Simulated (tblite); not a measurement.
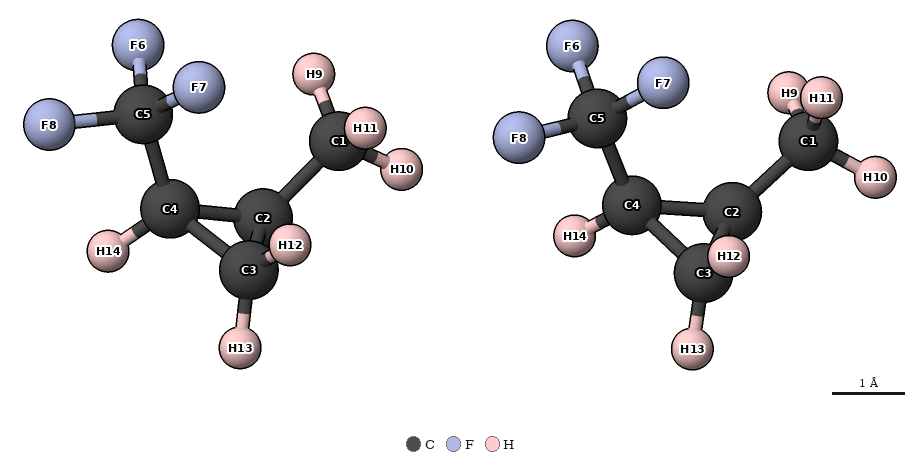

Two geometries of C$_{5}$H$_{6}$F$_{3}$ (multiplicity 2), drawn at one scale. One is the start of a relaxation, the other its converged end. The picture is a ball-and-stick view, seen from a free direction.

Level of theory: GFN2-xTB geometry optimisation, gas phase in tblite. 

Q: Which one is relaxed?

A: The right one is the relaxed one. The largest move after the best rigid fit is that of H9, 0.51 Å. By element the largest moves are H 0.51 Å, F 0.43 Å, C 0.27 Å. Some distances before and after: C2–C3 1.528 → 1.461 Å, C5–F8 1.390 → 1.347 Å, C1–C2 1.505 → 1.466 Å, C5–F6 1.381 → 1.345 Å. Bond angles that change, for instance: C1–C2–C3 112.7° → 135.3°, C1–C2–C4 121.5° → 134.0°, F6–C5–F7 112.6° → 106.3°. Among other motions, torsion angles change about C4–C5 by about 25°. After 77 geometry steps the energy has fallen by 58.3 kJ/mol.

Timing: the GFN2-xTB geometry optimisation behind this (14 atoms in its input) took 0.32 s of wall time on one thread of Arm Neoverse V2, with a peak memory of 0.17 GiB. The host was shared, so the time is rough.
